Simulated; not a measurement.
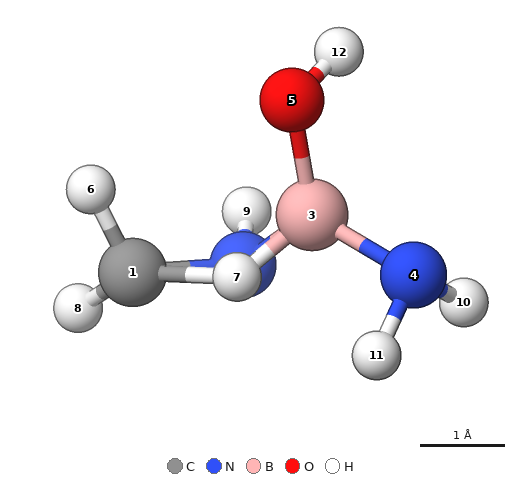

This is the input geometry for a relaxation of CH7BN2O. The picture is a ball-and-stick view, seen at a tilt.

The run was meant to prepare an end point of a later path (hydrogen shift) calculation, from a guessed geometry; whether the relaxed structure still is that end point isn't judged here.

All numbers below come from RKS PBE/def2-SVP.

Input
```yaml
crystal:
  periodic: [false, false, false]
  atoms:
    - { symbol: C, position_ang: [-1.3808, 0.5553, -0.6131] }
    - { symbol: "N", position_ang: [-0.5408, -0.5476, -0.4485] }
    - { symbol: B, position_ang: [0.7068, -0.1108, 0.2633] }
    - { symbol: "N", position_ang: [1.1672, -0.7149, 1.6196] }
    - { symbol: O, position_ang: [1.6354, 0.866, -0.3458] }
    - { symbol: H, position_ang: [-0.952, 1.4067, -1.2482] }
    - { symbol: H, position_ang: [-0.41044, 0.21324, 0.38847] }
    - { symbol: H, position_ang: [-2.3147, 0.2822, -1.1481] }
    - { symbol: H, position_ang: [-0.2514, -0.8695, -1.3529] }
    - { symbol: H, position_ang: [1.1398, -1.759, 1.5102] }
    - { symbol: H, position_ang: [0.2829, -0.5335, 2.2879] }
    - { symbol: H, position_ang: [2.2838, 0.346, -0.8554] }
basis:
  gaussian: { orbitals: def2-SVP }
hamiltonian:
  xc: pbe
relax:
  f_tol: 0.02
  max_steps: 50
```

Run as
```bash
dft run input.yaml --threads 2 --pin off --max-ram 3072MiB --backend cpu --events-out ev --progress --plain --runs-dir out
```

**Predict the outcome.**

The energy falls by 203.7 kcal/mol in 22 accepted moves (23 points after the start). The largest force component goes from 7.1 to 0.019 eV/Å. The line search rejected the trial step at point 18 of the run, counted from 0. The forces were under the threshold at step 20 (counted from 0), but the run went on from there. The largest move after the best rigid fit is that of H10, 1.53 Å. By element the largest moves are H 1.53 Å, O 1.05 Å, N 0.99 Å, B 0.42 Å, C 0.35 Å. Among the contacts that change: B3–H7 1.170 → 2.740 Å, N2–H7 1.139 → 2.101 Å, C1–H7 1.436 → 1.110 Å, B3–N4 1.554 → 1.436 Å. Bonds break: B3–H7 (1.17 → 2.74 Å). Bond angles that change, for instance: B3–N4–H11 102.9° → 122.4°, C1–N2–B3 109.0° → 128.0°, B3–N4–H10 106.7° → 122.5°. Among other motions, groups turn about B3–O5 by about 75°. Cost: 51 s on 2 threads of Arm Neoverse V2, on a shared host, peak memory 0.15 GiB.

History of the run:

```csv
step,"E − E(0), kcal/mol","largest force component, eV/Å",note
0,0.00,7.1072,
1,-50.74,4.4592,
2,-97.19,3.8078,
3,-128.73,2.8720,
4,-148.33,1.9196,
5,-160.60,1.3148,
6,-170.76,1.2246,
7,-179.48,0.8337,
8,-186.88,1.2956,
9,-193.22,0.6327,
10,-197.42,0.6695,
11,-198.75,0.7641,
12,-201.17,0.5468,
13,-202.76,0.2880,
14,-203.34,0.1485,
15,-203.44,0.1159,
16,-203.48,0.0965,
17,-203.57,0.1792,
18,-203.36,0.4660,rejected
19,-203.63,0.0713,
20,-203.67,0.0172,
21,-203.67,0.0707,
22,-203.68,0.0486,
23,-203.68,0.0193,
```

Final geometry:

```xyz
12

C    -1.5027    0.2540   -0.4850
N    -0.1060    0.2480   -0.8382
B     1.0067   -0.1281   -0.0233
N     0.8422   -0.6845    1.2907
O     2.2680    0.0647   -0.5880
H    -2.0364    1.1348   -0.9061
H    -1.6188    0.3210    0.6173
H    -2.0652   -0.6538   -0.8163
H     0.1010    0.4748   -1.8115
H    -0.0737   -0.8484    1.7046
H     1.5870   -0.6747    1.9854
H     2.9636   -0.3737   -0.0721
```

After the run, drawn alike:

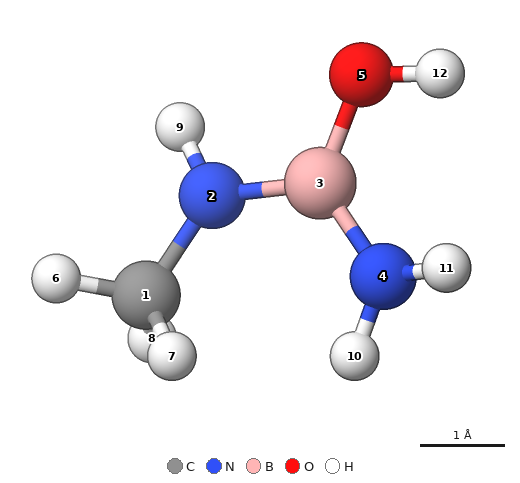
